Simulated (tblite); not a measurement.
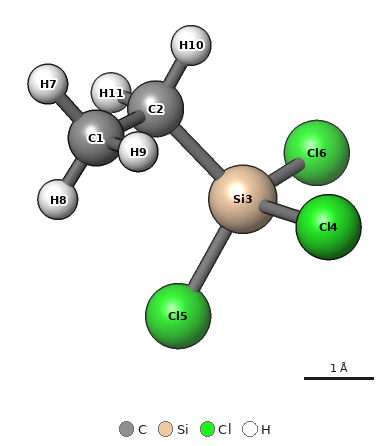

**Figure 1.** The structure (ball-and-stick view, seen at a tilt; atoms are numbered from 1 in the order of the input).

**C₂H₅Cl₃Si: frequency calculation**

System: C₂H₅Cl₃Si (ethyltrichlorosilane), SMILES CC[Si](Cl)(Cl)Cl.
Method: GFN2-xTB harmonic vibrations, gas phase (tblite 0.8.0).

### The input
```
{"job": {"kind": "ir", "xc": "GFN2-xTB", "basis": "xTB"}, "charge": 0, "multiplicity": 1}
C     -1.321548     0.047817     0.640195
C     -0.394648    -0.383790    -0.497215
Si     1.398743     0.236160    -0.295272
Cl     1.433579     2.256993    -0.237555
Cl     2.193560    -0.475950     1.422688
Cl     2.522804    -0.401846    -1.854629
H     -2.325823    -0.334614     0.474360
H     -0.962953    -0.333494     1.592630
H     -1.375020     1.131423     0.704549
H     -0.802594    -0.020705    -1.442372
H     -0.399352    -1.473625    -0.559978
```

The first line tells a small driver script what to run in tblite; the rest is the geometry in Å.

Run on 1 CPU thread, shared host.

Launched with:
```bash
OMP_NUM_THREADS=1 python <driver script> task.json out
```

### Log
```
mode    cm-1     km/mol
  1      44.0      0.11
  2      95.0      0.45
  3     117.1      0.24
  4     141.9      8.94
  5     157.2     13.04
  6     178.9     17.25
  7     246.3      3.78
  8     301.4      9.20
  9     408.4     12.24
 10     502.6     55.46
 11     515.4     92.48
 12     704.3     73.83
 13     740.4     73.15
 14     991.0     22.53
 15    1026.1     10.26
 16    1071.4     26.06
 17    1232.0      3.89
 18    1288.9     10.15
 19    1419.5      5.42
 20    1466.3      6.17
 21    1503.4      4.22
 22    1505.4      5.94
 23    2972.3     19.25
 24    2986.9     18.92
 25    3037.3     36.18
 26    3045.1     27.86
 27    3049.3     13.38
ZPE 183.913  H(298)-E 210.055  G(298)-E 92.119 kJ/mol  S 395.56 J/(mol K)
```

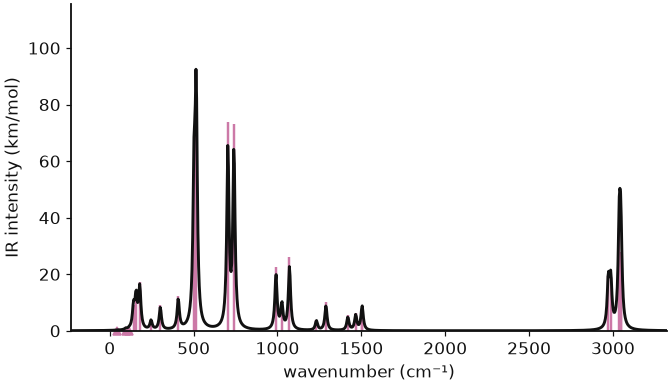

**Figure 2.** Harmonic infrared spectrum, unscaled: sticks (degenerate modes added up, dark ones marked on the axis) with a Lorentzian envelope of 16 cm⁻¹ full width, scaled to the tallest stick. 27 modes from 44 to 3049 cm⁻¹, none imaginary. The strongest line is at 515 cm⁻¹ (92 km/mol).

### Key numbers

```tsv
quantity	value
outcome	converged
total energy	−607.7333 eV
zero-point energy	43.9560 kcal/mol
peak memory	0.19 GiB
```

Cost: the GFN2-xTB harmonic vibrations run behind this (11 atoms in its input) needed 0.39 s of wall time on one thread of Arm Neoverse V2. The machine was shared, so the time is rough.
